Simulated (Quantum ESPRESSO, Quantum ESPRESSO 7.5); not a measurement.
**SrZrO3, cubic perovskite type, strained in the (001) plane, stepped through biaxial strain in the plane**

Aim: how the results for SrZrO3, cubic perovskite type, strained in the (001) plane change with biaxial strain in the plane.

Program: Quantum ESPRESSO 7.5. Level of theory: plane-wave DFT, PBE, GBRV ultrasoft pseudopotentials. Results are calculated unless marked as measured.

The structure was built from a prototype and need not be the compound's stable phase.

## 1. Set-up

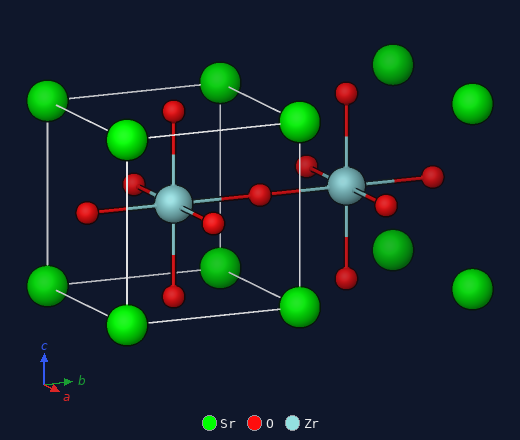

The cell as given, from the side, with the c axis up (strontium green, oxygen red, zirconium light teal). 1×2×1 cells are drawn. Some periodic images of atoms are drawn too.

Set-up: The cubic cell is relaxed first; each member is held at its strain in the plane while the axis along [001] relaxes. pwcond (ikind = 0) gives the complex bands along [001] at three points across. Fixed occupations.

Members -2, -1, 0, 1 and 2 took the same steps and show in the table alone.

## 2. Variable-cell relaxation of the reference

The bulk crystal is relaxed in cell and atoms; the members are built on its lattice constants.

ref.vc.in

```
&control
  prefix = 'ref.vc'
  outdir = './out'
  pseudo_dir = './pseudo'
  nstep = 40
  forc_conv_thr = 0.001
  calculation = 'vc-relax'
/
&system
  ibrav = 0
  nat = 5
  ntyp = 3
  ecutwfc = 50
  ecutrho = 250
  occupations = 'fixed'
/
&electrons
  conv_thr = 1e-10
  mixing_beta = 0.6
  electron_maxstep = 120
/
&ions
/
&cell
  press_conv_thr = 0.2
/
ATOMIC_SPECIES
  Sr  87.6200  sr_pbe_v1.uspp.F.UPF
  O   15.9990  o_pbe_v1.2.uspp.F.UPF
  Zr  91.2240  zr_pbe_v1.uspp.F.UPF
CELL_PARAMETERS angstrom
  4.18000000000000 0.00000000000000 0.00000000000000
  0.00000000000000 4.18000000000000 0.00000000000000
  0.00000000000000 0.00000000000000 4.18000000000000
ATOMIC_POSITIONS crystal
  Sr  0.000000000000 0.000000000000 0.000000000000
  O   0.500000000000 0.500000000000 0.000000000000
  Zr  0.500000000000 0.500000000000 0.500000000000
  O   0.500000000000 0.000000000000 0.500000000000
  O   0.000000000000 0.500000000000 0.500000000000
K_POINTS automatic
  6 6 6 0 0 0
```

The run is started by

```console
OMP_NUM_THREADS=1 mpirun -n 4 pw.x -nk 4 -in ref.vc.in > ref.vc.out
```

The log of the run:

```text
Program PWSCF v.7.5 starts
[citation notice left out]

     Parallel version (MPI & OpenMP), running on       4 processor cores
     Number of MPI processes:                 4
     Threads/MPI process:                     1

     MPI processes distributed on     1 nodes
[...]
Current dimensions of program PWSCF are:
     Max number of different atomic species (ntypx) = 10
     Max number of k-points (npk) =  40000
     Max angular momentum in pseudopotentials (lmaxx) =  4
     Message from routine setup:
     using ibrav=0 with symmetry is DISCOURAGED, use correct ibrav instead

     K-points division:     npool     =       4
     Subspace diagonalization in iterative solution of the eigenvalue problem:
     a serial algorithm will be used

     G-vector sticks info
     --------------------
     sticks:   dense  smooth     PW     G-vecs:    dense   smooth      PW
     Sum        1237     989    293                32987    23583    3887

     Using Slab Decomposition

     bravais-lattice index     =            0
     lattice parameter (alat)  =       7.8991  a.u.
     unit-cell volume          =     492.8621 (a.u.)^3
     number of atoms/cell      =            5
     number of atomic types    =            3
     number of electrons       =        40.00
     number of Kohn-Sham states=           20
     kinetic-energy cutoff     =      50.0000  Ry
     charge density cutoff     =     250.0000  Ry
     scf convergence threshold =      1.0E-10
     mixing beta               =       0.6000
     number of iterations used =            8  plain     mixing
     energy convergence thresh.=      1.0E-04
     force convergence thresh. =      1.0E-03
     press convergence thresh. =      2.0E-01
     Exchange-correlation= SLA  PW   PBE  PBE
                           (   1   4   3   4   0   0   0)
     nstep                     =           40

     celldm(1)=   7.899055  celldm(2)=   0.000000  celldm(3)=   0.000000
     celldm(4)=   0.000000  celldm(5)=   0.000000  celldm(6)=   0.000000

     crystal axes: (cart. coord. in units of alat)
               a(1) = (   1.000000   0.000000   0.000000 )
               a(2) = (   0.000000   1.000000   0.000000 )
               a(3) = (   0.000000   0.000000   1.000000 )

     reciprocal axes: (cart. coord. in units 2 pi/alat)
               b(1) = (  1.000000  0.000000  0.000000 )
               b(2) = (  0.000000  1.000000  0.000000 )
               b(3) = (  0.000000  0.000000  1.000000 )

     PseudoPot. # 1 for Sr read from file:
     ./pseudo/sr_pbe_v1.uspp.F.UPF
     Pseudo is Ultrasoft + core correction, Zval = 10.0
     Generated by new atomic code, or converted to UPF format
     Using radial grid of  883 points,  6 beta functions with:
                l(1) =   0
                l(2) =   0
                l(3) =   1
                l(4) =   1
                l(5) =   2
                l(6) =   2
     Q(r) pseudized with  6 coefficients,  rinner =    1.400   1.400   1.400
                                                       1.400   1.400

     PseudoPot. # 2 for O  read from file:
     ./pseudo/o_pbe_v1.2.uspp.F.UPF
     Pseudo is Ultrasoft + core correction, Zval =  6.0
     Generated by new atomic code, or converted to UPF format
     Using radial grid of  737 points,  5 beta functions with:
                l(1) =   0
                l(2) =   0
                l(3) =   1
                l(4) =   1
                l(5) =   2
     Q(r) pseudized with  8 coefficients,  rinner =    0.900   0.900   0.900
                                                       0.900   0.900

     PseudoPot. # 3 for Zr read from file:
     ./pseudo/zr_pbe_v1.uspp.F.UPF
     Pseudo is Ultrasoft + core correction, Zval = 12.0
     Generated by new atomic code, or converted to UPF format
     Using radial grid of  887 points,  6 beta functions with:
                l(1) =   0
                l(2) =   0
                l(3) =   1
                l(4) =   1
                l(5) =   2
                l(6) =   2
     Q(r) pseudized with  6 coefficients,  rinner =    1.200   1.200   1.200
                                                       1.200   1.200

     atomic species   valence    mass     pseudopotential
     Sr               10.00    87.62000     Sr( 1.00)
     O                 6.00    15.99900     O ( 1.00)
     Zr               12.00    91.22400     Zr( 1.00)

     48 Sym. Ops., with inversion, found

   Cartesian axes

     site n.     atom                  positions (alat units)
         1        Sr     tau(   1) = (   0.0000000   0.0000000   0.0000000  )
         2        O      tau(   2) = (   0.5000000   0.5000000   0.0000000  )
         3        Zr     tau(   3) = (   0.5000000   0.5000000   0.5000000  )
         4        O      tau(   4) = (   0.5000000   0.0000000   0.5000000  )
         5        O      tau(   5) = (   0.0000000   0.5000000   0.5000000  )

     number of k points=    20
                       cart. coord. in units 2pi/alat
        k(    1) = (   0.0000000   0.0000000   0.0000000), wk =   0.0092593
        k(    2) = (   0.0000000   0.0000000   0.1666667), wk =   0.0555556
        k(    3) = (   0.0000000   0.0000000   0.3333333), wk =   0.0555556
        k(    4) = (   0.0000000   0.0000000  -0.5000000), wk =   0.0277778
        k(    5) = (   0.0000000   0.1666667   0.1666667), wk =   0.1111111
        k(    6) = (   0.0000000   0.1666667   0.3333333), wk =   0.2222222
        k(    7) = (   0.0000000   0.1666667  -0.5000000), wk =   0.1111111
        k(    8) = (   0.0000000   0.3333333   0.3333333), wk =   0.1111111
        k(    9) = (   0.0000000   0.3333333  -0.5000000), wk =   0.1111111
        k(   10) = (   0.0000000  -0.5000000  -0.5000000), wk =   0.0277778
[...]
k(   20) = (  -0.5000000  -0.5000000  -0.5000000), wk =   0.0092593

     Dense  grid:    32987 G-vectors     FFT dimensions: (  40,  40,  40)

     Smooth grid:    23583 G-vectors     FFT dimensions: (  36,  36,  36)

     Estimated max dynamical RAM per process >      61.91 MB

     Estimated total dynamical RAM >     223.47 MB

     Check: negative core charge=   -0.000004

     Initial potential from superposition of free atoms

     starting charge      39.9642, renormalised to      40.0000

     negative rho (up, down):  1.225E-01 0.000E+00
     Starting wfcs are   38 randomized atomic wfcs

     total cpu time spent up to now is        1.4 secs

     per-process dynamical memory:    56.4 Mb

     Self-consistent Calculation

     iteration #  1     ecut=    50.00 Ry     beta= 0.60
     Davidson diagonalization with overlap
[...]
b(3) = (  0.000000  0.000000  1.002047 )

     PseudoPot. # 1 for Sr read from file:
     ./pseudo/sr_pbe_v1.uspp.F.UPF
     Pseudo is Ultrasoft + core correction, Zval = 10.0
     Generated by new atomic code, or converted to UPF format
     Using radial grid of  883 points,  6 beta functions with:
                l(1) =   0
                l(2) =   0
                l(3) =   1
                l(4) =   1
                l(5) =   2
                l(6) =   2
     Q(r) pseudized with  6 coefficients,  rinner =    1.400   1.400   1.400
                                                       1.400   1.400

     PseudoPot. # 2 for O  read from file:
     ./pseudo/o_pbe_v1.2.uspp.F.UPF
     Pseudo is Ultrasoft + core correction, Zval =  6.0
     Generated by new atomic code, or converted to UPF format
     Using radial grid of  737 points,  5 beta functions with:
                l(1) =   0
                l(2) =   0
                l(3) =   1
                l(4) =   1
                l(5) =   2
     Q(r) pseudized with  8 coefficients,  rinner =    0.900   0.900   0.900
                                                       0.900   0.900

     PseudoPot. # 3 for Zr read from file:
     ./pseudo/zr_pbe_v1.uspp.F.UPF
     Pseudo is Ultrasoft + core correction, Zval = 12.0
     Generated by new atomic code, or converted to UPF format
     Using radial grid of  887 points,  6 beta functions with:
                l(1) =   0
                l(2) =   0
                l(3) =   1
                l(4) =   1
                l(5) =   2
                l(6) =   2
     Q(r) pseudized with  6 coefficients,  rinner =    1.200   1.200   1.200
                                                       1.200   1.200

     atomic species   valence    mass     pseudopotential
     Sr               10.00    87.62000     Sr( 1.00)
     O                 6.00    15.99900     O ( 1.00)
     Zr               12.00    91.22400     Zr( 1.00)

     48 Sym. Ops., with inversion, found

   Cartesian axes

     site n.     atom                  positions (alat units)
         1        Sr     tau(   1) = (   0.0000000   0.0000000   0.0000000  )
         2        O      tau(   2) = (   0.4989784   0.4989784   0.0000000  )
         3        Zr     tau(   3) = (   0.4989784   0.4989784   0.4989784  )
         4        O      tau(   4) = (   0.4989784   0.0000000   0.4989784  )
         5        O      tau(   5) = (   0.0000000   0.4989784   0.4989784  )

     number of k points=    20
                       cart. coord. in units 2pi/alat
        k(    1) = (   0.0000000   0.0000000   0.0000000), wk =   0.0092593
        k(    2) = (   0.0000000   0.0000000   0.1670079), wk =   0.0555556
        k(    3) = (   0.0000000   0.0000000   0.3340158), wk =   0.0555556
        k(    4) = (   0.0000000   0.0000000  -0.5010237), wk =   0.0277778
        k(    5) = (   0.0000000   0.1670079   0.1670079), wk =   0.1111111
        k(    6) = (   0.0000000   0.1670079   0.3340158), wk =   0.2222222
        k(    7) = (   0.0000000   0.1670079  -0.5010237), wk =   0.1111111
        k(    8) = (   0.0000000   0.3340158   0.3340158), wk =   0.1111111
        k(    9) = (   0.0000000   0.3340158  -0.5010237), wk =   0.1111111
        k(   10) = (   0.0000000  -0.5010237  -0.5010237), wk =   0.0277778
[...]
k(   20) = (  -0.5010237  -0.5010237  -0.5010237), wk =   0.0092593

     Dense  grid:    32675 G-vectors     FFT dimensions: (  40,  40,  40)

     Smooth grid:    23439 G-vectors     FFT dimensions: (  36,  36,  36)

     Estimated max dynamical RAM per process >      62.22 MB

     Estimated total dynamical RAM >     224.95 MB

     Check: negative core charge=   -0.000004

     Initial potential from superposition of free atoms

     starting charge      39.9642, renormalised to      40.0000

     negative rho (up, down):  1.225E-01 0.000E+00
     Starting wfcs are   38 randomized atomic wfcs

     total cpu time spent up to now is       22.8 secs

     per-process dynamical memory:    63.8 Mb

     Self-consistent Calculation

     iteration #  1     ecut=    50.00 Ry     beta= 0.60
     Davidson diagonalization with overlap
     ethr =  1.00E-06,  avg # of iterations =  6.0

     negative rho (up, down):  1.251E-01 0.000E+00

     total cpu time spent up to now is       23.8 secs

     total energy              =    -266.19591501 Ry
     estimated scf accuracy    <       1.75199287 Ry

[...]
iteration # 18     ecut=    50.00 Ry     beta= 0.60
[...]
negative rho (up, down):  1.298E-01 0.000E+00

[...]
End of self-consistent calculation

          k = 0.0000 0.0000 0.0000 (  2945 PWs)   bands (ev):

   -38.0516 -24.5743 -16.2297 -16.2297 -16.2297  -7.5831  -7.1811  -7.1811
    -6.5188  -6.5188  -6.5188   7.1267   7.1267   7.1267   7.9471   7.9471
     7.9471   8.6102   8.6102   8.6102

          k = 0.0000 0.0000 0.1670 (  2934 PWs)   bands (ev):

   -38.0509 -24.5725 -16.2965 -16.2278 -16.2278  -7.6495  -7.1757  -7.0146
    -6.5152  -6.5152  -6.3569   6.7884   7.0742   7.0742   7.7032   7.7032
     7.7781   7.8543   8.5477   8.5477

          k = 0.0000 0.0000 0.3340 (  2910 PWs)   bands (ev):

   -38.0493 -24.5690 -16.4242 -16.2240 -16.2240  -7.8416  -7.1647  -6.5082
    -6.5082  -6.5022  -6.1206   5.7806   6.9717   6.9717   7.0296   7.2824
     7.2824   7.4777   8.4835   8.4835

          k = 0.0000 0.0000-0.5010 (  2906 PWs)   bands (ev):

   -38.0485 -24.5673 -16.4854 -16.2221 -16.2221  -7.9287  -7.1592  -6.5047
    -6.5047  -6.2107  -6.0258   5.1855   6.8004   6.9265   6.9265   7.0955
     7.0955   7.3421   8.4626   8.4626

          k = 0.0000 0.1670 0.1670 (  2911 PWs)   bands (ev):

   -38.0501 -24.5707 -16.2956 -16.2944 -16.2260  -7.6159  -7.0851  -7.0503
    -6.5111  -6.3952  -6.3036   6.5210   6.8887   7.0142   7.2092   7.5060
     7.8006   7.8906   8.1330   8.4553

          k = 0.0000 0.1670 0.3340 (  2916 PWs)   bands (ev):

   -38.0485 -24.5671 -16.4234 -16.2920 -16.2223  -7.7142  -7.0688  -6.7692
    -6.5029  -6.2227  -6.1198   5.7596   6.1673   6.8951   6.9185   7.1392
     7.3317   7.8604   8.1030   8.3622

[...]
highest occupied level (ev):     8.9219

!    total energy              =    -266.95586136 Ry
     estimated scf accuracy    <          8.7E-14 Ry

     The total energy is the sum of the following terms:
     one-electron contribution =     -62.97919355 Ry
     hartree contribution      =      53.17462283 Ry
     xc contribution           =     -58.21876227 Ry
     ewald contribution        =    -198.93252837 Ry

     convergence has been achieved in  18 iterations

     negative rho (up, down):  1.298E-01 0.000E+00

     Forces acting on atoms (cartesian axes, Ry/au):

     atom    1 type  1   force =     0.00000000    0.00000000    0.00000000
     atom    2 type  2   force =     0.00000000    0.00000000    0.00000000
     atom    3 type  3   force =     0.00000000    0.00000000    0.00000000
     atom    4 type  2   force =     0.00000000    0.00000000    0.00000000
     atom    5 type  2   force =     0.00000000    0.00000000    0.00000000

     Total force =     0.000000     Total SCF correction =     0.000000

     Computing stress (Cartesian axis) and pressure

     negative rho (up, down):  1.298E-01 0.000E+00
          total   stress  (Ry/bohr**3)                   (kbar)     P=        0.02
   0.00000013   0.00000000   0.00000000            0.02        0.00        0.00
   0.00000000   0.00000013   0.00000000            0.00        0.02        0.00
   0.00000000   0.00000000   0.00000013            0.00        0.00        0.02

[...]
=------------------------------------------------------------------------------=
   JOB DONE.
=------------------------------------------------------------------------------=
```

The job ended after 35 s (4 MPI ranks of Arm Neoverse V1, shared host; peak memory 0.39 GiB).

The steps of the relaxation:

```
step  energy less that of the first step (eV)  largest force (eV/Å)  volume (Å³)
   1                                   0.0000                0.0000        73.03
   2                                  -0.0012                0.0000        72.69
   3                                  -0.0013                0.0000        72.59
   4                                  -0.0008                0.0000        72.59
```

```
conventional cell, symmetrised  before  after  change
                         a (Å)   4.180  4.171  -0.2 %
                         b (Å)   4.180  4.171  -0.2 %
                         c (Å)   4.180  4.171  -0.2 %
              volume (Å³/atom)   14.61  14.52  -0.6 %
```

Final coordinates:

```xyz
5
Lattice="4.1715 0.0000 0.0000 0.0000 4.1715 0.0000 0.0000 0.0000 4.1715" Properties=species:S:1:pos:R:3 pbc="T T T"
Sr    0.0000    0.0000    0.0000
O     2.0857    2.0857    0.0000
Zr    2.0857    2.0857    2.0857
O     2.0857    0.0000    2.0857
O     0.0000    2.0857    2.0857
```

 The last row is no step: it is a fresh SCF in the final cell with a new plane-wave basis, +1 meV from the row before.

Numbers from this step:

```
free energy                    : -3632.1195 eV
valence top, on the run's zero : 8.922 eV
```

(Part 1 of 8 ends here.)

[Logs are printed without paths, hosts, clocks, repeated set-up lines and the standing remarks that a program may print on its own settings, such as how far it seeks lower states.]

[Hosts, paths, dates, database ids (printed as entryN), source tags and the programs' standing remarks are cut or masked in the printed files.]

[Maps of the electrostatic potential energy from the unnamed code leave out the sawtooth potential of an applied field or a dipole correction, so their vacuum need not be flat; planar profiles and work functions include it.]
